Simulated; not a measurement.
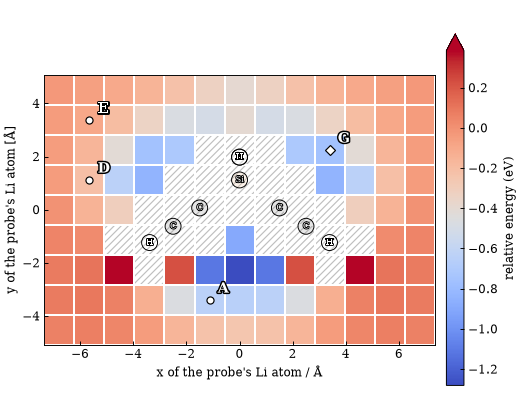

C₄H₄Si with the probe Li+. The probe is moved over the molecule's main plane. The first coordinate is: x of the probe's Li atom; the second: y of the probe's Li atom. Nothing is relaxed (molecule and probe rigid). The scan uses a 13 × 9 grid; 49 points were computed and 43 follow by symmetry. At 25 points there is no value (left out of the scan, as a rule where atoms come close). Points are written as (first, second). Energies: eV, counted from molecule and probe far apart, each relaxed in its own basis (no counterpoise correction). Energies and slopes of some neighbouring points disagree (a jump in structure or state, or too coarse a mesh). Level of theory: RKS PBE0-D4/def2-SVP.

The picture shows one coloured cell a grid point, labelled circles for the molecule's atoms, projected on the plane, one colour for all values above the top of the scale, hatched blanks where no value was computed, lettered points.

Is D the lowest point of the computed grid?

Answer. No. D lies 1.07 eV above the lowest grid point, which is at (0.00 Å, −2.26 Å) [nearest 2 C at 2.77 Å].

Rank the lettered points by energy, lowest first.

Answer. G (−0.76 eV), A (−0.64 eV), D (−0.21 eV), E (−0.10 eV).

Timing: the run behind this (10 atoms in its input) took 3.9 min on one thread of Intel Xeon Platinum 8375C (Ice Lake). Command: `dft run input.yaml --threads 1 --pin off --max-ram 2560MiB --backend cpu --events-out ev --progress --plain --runs-dir out`. The host was shared with other jobs. The program was a development build.
